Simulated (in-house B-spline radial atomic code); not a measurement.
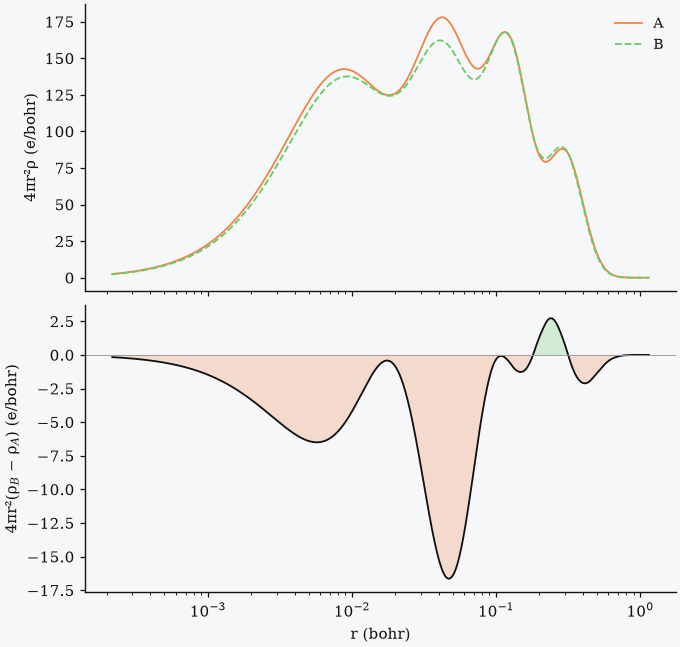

Two charge states of uranium were computed: U⁴⁴⁺ in [Kr] 4d9 4f3 (4d3/2: 3, 4d5/2: 6, 4f5/2: 1.2857, 4f7/2: 1.7143); U⁴⁵⁺ in [He] 2s1 2p6 3s2 3p6 3d10 4s2 4p5 4d10 4f3 (4p1/2: 2, 4p3/2: 3, 4f5/2: 1.2857, 4f7/2: 1.7143). Computed with an in-house B-spline radial code: Dirac-Hartree-Fock, average of configuration, Fermi nucleus, basis-set limit.

The plot shows both radial densities and the radial density of run B less that of run A; on the logarithmic r axis, areas aren't charges.

**Assign A and B and describe the change of the density.**

A is U⁴⁴⁺ in [Kr] 4d9 4f3 (4d3/2: 3, 4d5/2: 6, 4f5/2: 1.2857, 4f7/2: 1.7143); B is U⁴⁵⁺ in [He] 2s1 2p6 3s2 3p6 3d10 4s2 4p5 4d10 4f3 (4p1/2: 2, 4p3/2: 3, 4f5/2: 1.2857, 4f7/2: 1.7143). B holds 0.23 electrons more than A where the difference is positive (most at r = 0.24 bohr) and 1.2 electrons fewer where it is negative (most at r = 0.047 bohr), a net change of −1. The energy of B less that of A is 24.10 keV.

Of two timed runs behind this, the shorter needed 0.73 s of wall time and the longer 0.74 s, on one thread (processor not recorded).
